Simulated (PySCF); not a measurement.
# NMR shielding calculation of C6H4F4

The run: NMR shielding calculation of C6H4F4, SMILES FC1=C(C(F)(F)F)C=CC1. Method and program: GIAO OPBE/6-31G NMR shielding, non-relativistic, gas phase (PySCF 2.14.0).

The geometry comes from this level: GFN2-xTB. It belongs to a series of runs on one base structure; here: OPBE/6-31G; conv 1e-07. Figures and captions count atoms from 1; the log counts them from 0 in places.

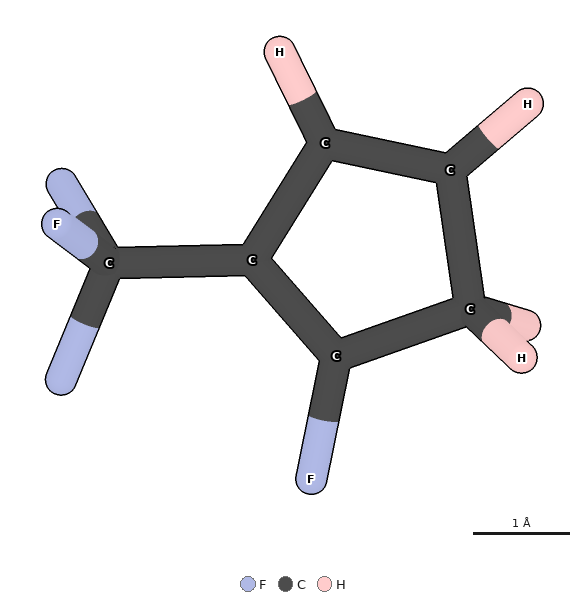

Fig. 1: The input geometry (stick view, seen at a tilt).

Input file
```
{"job": {"kind": "nmr", "xc": "OPBE", "basis": "6-31G", "pop": false, "scf": {"conv": 1e-07}}, "charge": 0, "multiplicity": 1}
F     -0.034116    -2.030443    -1.183003
C     -0.302761    -0.897117    -0.546907
C      0.564373    -0.038767     0.020735
C      2.051020    -0.115857     0.095012
F      2.561305    -1.202599    -0.491440
F      2.488768    -0.123227     1.369072
F      2.636432     0.948352    -0.487804
C     -0.199971     1.056971     0.596018
C     -1.504634     0.853839     0.374156
C     -1.702448    -0.417952    -0.379822
H      0.258355     1.880696     1.109985
H     -2.316749     1.486415     0.676035
H     -2.309770    -1.140228     0.169722
H     -2.190480    -0.260556    -1.343925
```

The first line tells a small driver script what to run in PySCF; the rest is the geometry in Å.

Machine: 1 CPU thread, shared host.

Launch command:
```bash
OMP_NUM_THREADS=1 python <driver script> task.json out
```

Log
```
final grid: 135152 points
cycle   1  E = -629.7095012305  dE =  1.828e+00  |g| = 1.031e+00  |ddm| = 4.014e+00
cycle   2  E = -629.2375195096  dE =  4.720e-01  |g| = 1.908e+00  |ddm| = 3.017e+00
cycle   3  E = -629.9168316550  dE = -6.793e-01  |g| = 1.735e-01  |ddm| = 1.990e+00
cycle   4  E = -629.9233948319  dE = -6.563e-03  |g| = 9.257e-02  |ddm| = 3.342e-01
cycle   5  E = -629.9255831780  dE = -2.188e-03  |g| = 3.754e-02  |ddm| = 1.296e-01
cycle   6  E = -629.9259514310  dE = -3.683e-04  |g| = 7.595e-03  |ddm| = 4.978e-02
cycle   7  E = -629.9259625224  dE = -1.109e-05  |g| = 2.765e-03  |ddm| = 1.065e-02
cycle   8  E = -629.9259637702  dE = -1.248e-06  |g| = 7.627e-04  |ddm| = 4.003e-03
cycle   9  E = -629.9259638895  dE = -1.193e-07  |g| = 4.294e-04  |ddm| = 1.466e-03
cycle  10  E = -629.9259639370  dE = -4.744e-08  |g| = 4.810e-05  |ddm| = 5.044e-04
converged SCF energy = -629.9259639370

GIAO shielding tensors (ppm)
atom      isotropic    diamagn.    paramagn.     s11        s22        s33       span
  0 F      269.084     469.668    -200.583    137.765    213.593    455.894    318.129
  1 C       41.010     250.144    -209.134    -11.800     54.597     80.233     92.033
  2 C       90.606     262.912    -172.306     26.885     99.583    145.351    118.466
  3 C       71.206     240.223    -169.016     62.134     73.504     77.981     15.847
  4 F      264.841     472.727    -207.886    189.864    266.501    338.159    148.295
  5 F      240.517     472.892    -232.375    168.801    227.256    325.495    156.694
  6 F      240.411     472.878    -232.467    168.651    227.204    325.377    156.725
  7 C       78.014     253.789    -175.775     -7.294     83.562    157.773    165.067
  8 C       85.820     258.424    -172.604      1.365     86.256    169.839    168.474
  9 C      160.041     255.213     -95.172    151.176    155.516    173.430     22.254
 10 H       26.393      28.959      -2.566     24.586     26.366     28.227      3.641
 11 H       27.102      29.690      -2.588     25.672     26.559     29.074      3.402
 12 H       29.851      30.016      -0.165     25.953     27.820     35.779      9.826
 13 H       29.852      30.016      -0.163     25.954     27.821     35.781      9.828
```

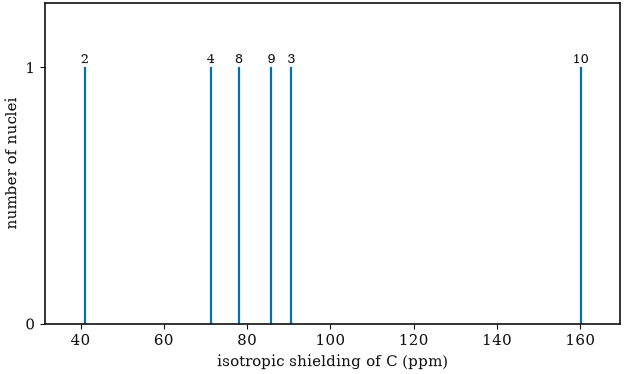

Fig. 2: Isotropic shieldings of the carbon nuclei in this fixed geometry, labelled by atom number; shielding grows to the right, so chemical shift grows to the left. The least shielded is C2 (41.0 ppm), the most shielded C10 (160.0 ppm).

Key numbers

| quantity | value |
| --- | --- |
| outcome | converged |
| total energy | −629.925964 hartree |
| HOMO | −5.78 eV |
| LUMO | −1.89 eV |
| dipole moment | 3.91 D |
| isotropic shielding, F | 240.4 to 269.1 ppm |
| isotropic shielding, C | 41.0 to 160.0 ppm |
| isotropic shielding, H | 26.4 to 29.9 ppm |
| wall time | 16 s |
| peak memory | 0.54 GiB |

Remarks

Settings chosen away from the usual ones: OPBE/6-31G; conv 1e-07.

Hardware: one thread of Intel Xeon Platinum 8375C. The machine was shared with other jobs.
